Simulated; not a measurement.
# Layer-resolved density of states of Fe(211)

The density of states of Fe(211), projected onto the atoms of each layer (PBE, 24 × 16 k-points in the plane). Symbols along the top name the layers, the dashed line is the Fermi level. The brightest or darkest 1 % of values share one colour.

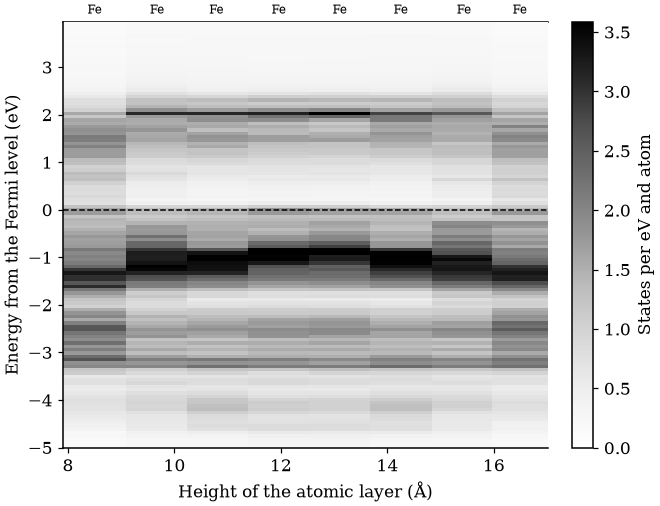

Within 1 eV of the Fermi level the lowest layer holds 1.36 states per eV and atom, the topmost 1.35 and the middle one 1.42.

Unless a measurement is named, the values are calculated.

The run (SCF and DOS, PBE, spin-polarised, Fe, 8 atoms, k-mesh 24×16×1, cutoff 420 eV) took 11 min on 4 threads of Arm Neoverse V2, shared host.
